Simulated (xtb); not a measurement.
**doublet C2H8SSeSi+ at 3 levels**

We compute a comparison of 3 runs (GFN2-xTB, GFN0-xTB, GFN1-xTB) of doublet C2H8SSeSi+. 

Program for the calculation: xtb 6.7.1.

16 further runs of the same task are left out: 16 set aside as unsound or not needed.

## Step 1: The system as given

C2H8SSeSi+: 13 atoms, total charge +1, spin state doublet. SMILES of the parent species: `CC[Se][SiH2]S`. Geometry: a GFN2-xTB relaxation, a rough one for these elements and not checked as a minimum. This is one conformer, not always the lowest. That shape belongs to the parent species and isn't relaxed for this state.

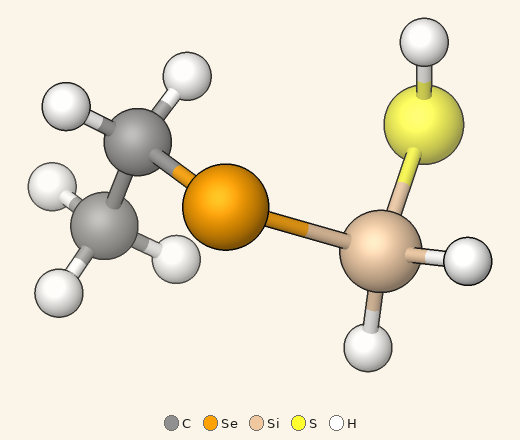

Viewed from a chosen angle; carbon grey, selenium orange, silicon light orange, sulfur yellow, hydrogen white.

## Step 2: Energy and gradient at GFN2-xTB (run 1)

Input file struc.tmol:

```
$coord
     -2.670504267537      2.052960667271      0.679602206199  c
      0.000000000000      1.993207527210      1.699638573750  c
      1.048155492285     -1.427782573461      2.828334193466  se
      1.135895476251     -3.433178834175     -0.977385248918  si
      2.715423057520     -1.046435841512     -3.874959007590  s
     -3.180787012970      3.989022876473      0.203655784451  h
     -4.000776972968      1.348187309092      2.080909716654  h
     -2.832302618328      0.904555204075     -1.020282031947  h
      0.190862338587      3.175835930524      3.375693365464  h
      1.367594796392      2.599526154296      0.280775507597  h
      2.746131107045     -5.633575933689     -0.641580916572  h
     -1.363890933187     -4.011642898184     -1.965352964133  h
      4.844180639649     -0.510698485180     -2.669068075683  h
$end
```

The run is started by

```
$ xtb struc.tmol --grad --gfn 2 --chrg 1 --uhf 1 --json | tee xtb.out
```

The program printed:

```text
* xtb version 6.7.1
[...]
          :  # basis functions                  46          :
[...]
          :  # electrons                        31          :
[...]
          :  Hamiltonian                  GFN2-xTB          :
[...]
          :  net charge                          1          :
          :  unpaired electrons                  1          :
[...]
   *** convergence criteria satisfied after 20 iterations ***
[...]
         ::                     SUMMARY                     ::
         :::::::::::::::::::::::::::::::::::::::::::::::::::::
         :: total energy             -16.083030664847 Eh    ::
         :: gradient norm              0.025884522026 Eh/a0 ::
         :: HOMO-LUMO gap              4.280508632198 eV    ::
         ::.................................................::
         :: SCC energy               -16.229333099634 Eh    ::
         :: -> isotropic ES            0.105456064978 Eh    ::
         :: -> anisotropic ES         -0.004310993741 Eh    ::
         :: -> anisotropic XC          0.005270430114 Eh    ::
         :: -> dispersion             -0.009544619864 Eh    ::
         :: repulsion energy           0.146302434787 Eh    ::
         :: add. restraining           0.000000000000 Eh    ::
         :: total charge               1.000000000031 e     ::
         :::::::::::::::::::::::::::::::::::::::::::::::::::::
[...]
        16        1.2872           -0.5722574             -15.5719 (HOMO)
        17                         -0.4149516             -11.2914 (LUMO)
[...]
     #   Z          covCN         q      C6AA      α(0)
     1   6 c        3.774    -0.123    22.878     6.815
     2   6 c        3.787    -0.058    21.630     6.624
     3  34 se       1.861     0.153   230.627    26.463
     4  14 si       3.590     0.499    98.277    19.050
     5  16 s        1.798    -0.139   146.880    20.399
     6   1 h        0.925     0.101     1.774     2.083
     7   1 h        0.925     0.080     1.983     2.202
     8   1 h        0.925     0.067     2.117     2.275
     9   1 h        0.925     0.107     1.725     2.054
    10   1 h        0.925     0.092     1.859     2.132
    11   1 h        0.921     0.012     2.864     2.647
    12   1 h        0.920     0.016     2.795     2.615
    13   1 h        0.923     0.193     1.137     1.668
[...]
     #   Z sym  total        # sym  WBO       # sym  WBO       # sym  WBO
 ---------------------------------------------------------------------------
     1   6 c    3.970 --     2 c    1.016     7 h    0.976     8 h    0.973
                             6 h    0.957
     2   6 c    3.949 --     1 c    1.016     3 se   1.006     9 h    0.956
                            10 h    0.944
     3  34 se   2.184 --     2 c    1.006     4 si   0.885
     4  14 si   3.612 --     5 s    0.955     3 se   0.885    12 h    0.853
                            11 h    0.851
     5  16 s    2.037 --     4 si   0.955    13 h    0.934
     6   1 h    0.988 --     1 c    0.957
     7   1 h    0.993 --     1 c    0.976
     8   1 h    0.995 --     1 c    0.973
     9   1 h    0.988 --     2 c    0.956
    10   1 h    0.985 --     2 c    0.944
[...]
molecular dipole:
                 x           y           z       tot (Debye)
 q only:        0.936      -1.232       0.254
   full:        1.047      -1.225       0.346       4.190
molecular quadrupole (traceless):
[...]
          | TOTAL ENERGY              -16.083030664847 Eh   |
          | GRADIENT NORM               0.025884522026 Eh/α |
          | HOMO-LUMO GAP               4.280508632198 eV   |
           -------------------------------------------------
[...]
```

Standard error:

```text
normal termination of xtb
```

Wall time 0.029 s (1 thread of AMD EPYC 9R45 (Zen 5), shared host).

## Step 3: Energy and gradient at GFN0-xTB (run 2)

Input file xtb.inp:

```
$chrg 1
$spin 1
$end
```

Input file coord:

```
$coord angs
    -1.4131700     1.0863800     0.3596300  C
     0.0000000     1.0547600     0.8994100  C
     0.5546600    -0.7555500     1.4966900  Se
     0.6010900    -1.8167600    -0.5172100  Si
     1.4369400    -0.5537500    -2.0505400  S
    -1.6832000     2.1109000     0.1077700  H
    -2.1171200     0.7134300     1.1011700  H
    -1.4987900     0.4786700    -0.5399100  H
     0.1010000     1.6805800     1.7863400  H
     0.7237000     1.3756100     0.1485800  H
     1.4531900    -2.9811600    -0.3395100  H
    -0.7217400    -2.1228700    -1.0400200  H
     2.5634300    -0.2702500    -1.4124100  H
$end
```

The run is started by

```
$ xtb -I xtb.inp --grad --json --gfn 0 -- coord > xtb.out
```

The program printed:

```text
* xtb version 6.7.1
[...]
          :  # basis functions                  54          :
[...]
          :  # electrons                        31          :
[...]
 Zeroth order Hamiltonian       ...        0 min,  0.000 sec ( 11.652%)
[...]
         ::                     SUMMARY                     ::
         :::::::::::::::::::::::::::::::::::::::::::::::::::::
         :: total energy             -15.335441836894 Eh    ::
         :: gradient norm              0.040304625145 Eh/a0 ::
         :: HOMO-LUMO gap              4.127644201152 eV    ::
         ::.................................................::
         :: H0 energy                -16.797808630478 Eh    ::
         :: repulsion energy           0.167798339633 Eh    ::
         :: electrostat energy         1.298446983472 Eh    ::
         :: -> Gsolv                   0.000000000000 Eh    ::
         ::    -> Gsasa                0.000000000000 Eh    ::
         ::    -> Gshift               0.000000000000 Eh    ::
         :: dispersion energy         -0.003878529521 Eh    ::
         :: short-range corr.          0.000000000000 Eh    ::
         :: add. restraining           0.000000000000 Eh    ::
         :: total charge               1.000000000000 e     ::
         :::::::::::::::::::::::::::::::::::::::::::::::::::::
[...]
        16        1.0080           -0.4098654             -11.1530 (HOMO)
        17                         -0.2581773              -7.0254 (LUMO)
[...]
     #   Z          covCN         q      C6AA      α(0)
     1   6 C        3.774    -0.409    32.958     8.279
     2   6 C        3.787    -0.059    24.225     7.095
     3  34 Se       1.861    -0.148   232.587    26.646
     4  14 Si       3.590     0.487   138.694    21.841
     5  16 S        1.798    -0.045   140.338    19.974
     6   1 H        0.925     0.231     0.954     1.527
     7   1 H        0.925     0.239     0.920     1.500
     8   1 H        0.925     0.194     1.131     1.663
     9   1 H        0.925     0.189     1.157     1.682
    10   1 H        0.925     0.138     1.476     1.900
    11   1 H        0.921     0.029     2.608     2.526
    12   1 H        0.920     0.006     2.954     2.688
    13   1 H        0.923     0.147     1.412     1.858
[...]
     #   Z sym  total        # sym  WBO       # sym  WBO       # sym  WBO
 ---------------------------------------------------------------------------
     1   6 C    3.978 --     2 C    1.019     7 H    0.980     6 H    0.975
                             8 H    0.973
     2   6 C    3.964 --     1 C    1.019     3 Se   0.977     9 H    0.973
                            10 H    0.962
     3  34 Se   2.096 --     2 C    0.977     4 Si   0.873     5 S    0.148
     4  14 Si   3.801 --     5 S    1.073    12 H    0.877    11 H    0.874
                             3 Se   0.873
     5  16 S    2.198 --     4 Si   1.073    13 H    0.927     3 Se   0.148
     6   1 H    0.983 --     1 C    0.975
     7   1 H    0.982 --     1 C    0.980
     8   1 H    0.979 --     1 C    0.973
     9   1 H    0.987 --     2 C    0.973
    10   1 H    0.985 --     2 C    0.962
[...]
          | TOTAL ENERGY              -15.335441836894 Eh   |
          | GRADIENT NORM               0.040304625145 Eh/α |
          | HOMO-LUMO GAP               4.127644201152 eV   |
           -------------------------------------------------
[...]
```

Standard error:

```text
normal termination of xtb
```

It took 0.025 s on 1 thread of AMD EPYC 9R45 (Zen 5), shared host.

## Step 4: Energy and gradient at GFN1-xTB (run 3)

xtb.inp is that of step 3.

Input file mol.coord:

```
$coord
     -2.670504267537      2.052960667271      0.679602206199  c
      0.000000000000      1.993207527210      1.699638573750  c
      1.048155492285     -1.427782573461      2.828334193466  se
      1.135895476251     -3.433178834175     -0.977385248918  si
      2.715423057520     -1.046435841512     -3.874959007590  s
     -3.180787012970      3.989022876473      0.203655784451  h
     -4.000776972968      1.348187309092      2.080909716654  h
     -2.832302618328      0.904555204075     -1.020282031947  h
      0.190862338587      3.175835930524      3.375693365464  h
      1.367594796392      2.599526154296      0.280775507597  h
      2.746131107045     -5.633575933689     -0.641580916572  h
     -1.363890933187     -4.011642898184     -1.965352964133  h
      4.844180639649     -0.510698485180     -2.669068075683  h
$end
```

The run is started by

```
$ xtb mol.coord --grad --gfn 1 --json -I xtb.inp > run.log 2> xtb.err
```

The program printed:

```text
* xtb version 6.7.1
[...]
          :  # basis functions                  54          :
[...]
          :  # electrons                        31          :
[...]
          :  Hamiltonian                  GFN1-xTB          :
[...]
          :  net charge                          1          :
          :  unpaired electrons                  1          :
[...]
   *** convergence criteria satisfied after 17 iterations ***
[...]
         ::                     SUMMARY                     ::
         :::::::::::::::::::::::::::::::::::::::::::::::::::::
         :: total energy             -17.024910280851 Eh    ::
         :: gradient norm              0.029977630406 Eh/a0 ::
         :: HOMO-LUMO gap              4.852492971017 eV    ::
         ::.................................................::
         :: SCC energy               -17.165448945771 Eh    ::
         :: -> electrostatic           0.097550614068 Eh    ::
         :: repulsion energy           0.146799384279 Eh    ::
         :: dispersion energy         -0.006260719359 Eh    ::
         :: halogen bond corr.         0.000000000000 Eh    ::
         :: add. restraining           0.000000000000 Eh    ::
         :: total charge               1.000000000000 e     ::
         :::::::::::::::::::::::::::::::::::::::::::::::::::::
[...]
        16        1.0061           -0.6160021             -16.7623 (HOMO)
        17                         -0.4376763             -11.9098 (LUMO)
[...]
     #   Z sym  total        # sym  WBO       # sym  WBO       # sym  WBO
 ---------------------------------------------------------------------------
     1   6 c    3.986 --     2 c    1.019     7 h    0.983     8 h    0.973
                             6 h    0.963
     2   6 c    3.944 --     1 c    1.019     9 h    0.982    10 h    0.968
                             3 se   0.900
     3  34 se   2.375 --     4 si   1.095     2 c    0.900     5 s    0.226
     4  14 si   4.280 --     5 s    1.276     3 se   1.095    12 h    0.879
                            11 h    0.866
     5  16 s    2.509 --     4 si   1.276    13 h    0.894     3 se   0.226
     6   1 h    0.995 --     1 c    0.963
     7   1 h    0.998 --     1 c    0.983
     8   1 h    1.001 --     1 c    0.973
     9   1 h    1.002 --     2 c    0.982
    10   1 h    1.011 --     2 c    0.968
[...]
          | TOTAL ENERGY              -17.024910280851 Eh   |
          | GRADIENT NORM               0.029977630406 Eh/α |
          | HOMO-LUMO GAP               4.852492971017 eV   |
           -------------------------------------------------
[...]
```

Standard error:

```text
normal termination of xtb
```

It took 0.029 s on 1 thread of AMD EPYC 9R45 (Zen 5), shared host.

## Step 5: All runs side by side

```csv
run,level,energy (Eh),HOMO energy (eV),LUMO energy (eV),dispersion energy (kJ/mol),wall time
1,GFN2-xTB,-16.083031,-15.57,-11.29,-25.06,0.029 s
2,GFN0-xTB,-15.335442,-11.15,-7.03,-10.18,0.025 s
3,GFN1-xTB,-17.024910,-16.76,-11.91,-16.44,0.029 s
```

## Step 6: Summary of results

| quantity | value |
| --- | --- |
| run 3: total energy | -17.02491 Eh |
| run 3: HOMO energy (partly filled) | -16.76 eV |
| run 3: LUMO energy | -11.91 eV |
| run 3: dispersion energy | -16.44 kJ/mol |
| run 3: largest force on an atom | 1.021 eV/Å |

**Reading.** Force-field and semi-empirical energies have zeros of their own, so their totals don't compare. All runs together took 0.083 s, the longest 0.029 s.
